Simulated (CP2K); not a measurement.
# Core excitations of thiourea at the C K edge

The C K edge of one free molecule of thiourea (CH₄N₂S), computed by linear-response time-dependent DFT in CP2K (PBE with 45 % exact exchange, aug-cc-pVDZ basis) at a relaxed geometry; the core level is corrected by the GW2X method. Each line is drawn as a Gaussian of 0.4 eV full width. The dashed line marks the ionisation threshold.

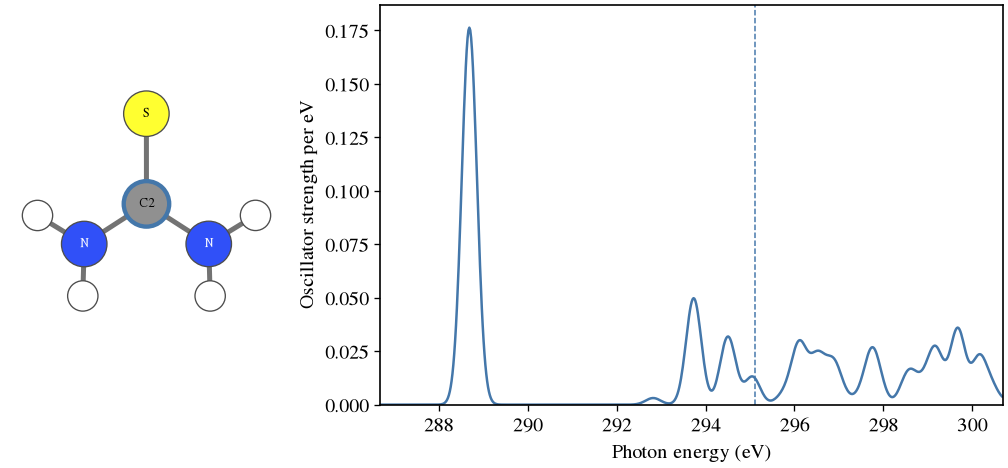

The first maximum lies at 288.7 eV, 6.4 eV below the threshold at 295.1 eV. Against measured spectra such C 1s lines come out up to 2.5 eV too high, by how much varies from molecule to molecule. Vibrations aren't included. Lines above the threshold stand for a continuum and depend on the basis set.

Cost of the run (CP2K, core-level spectrum, PBEh(45%), all-electron, CH4N2S, 8 atoms, basis aug-cc-pVDZ): 14 s of wall time on 2 threads of Arm Neoverse V2, shared host.
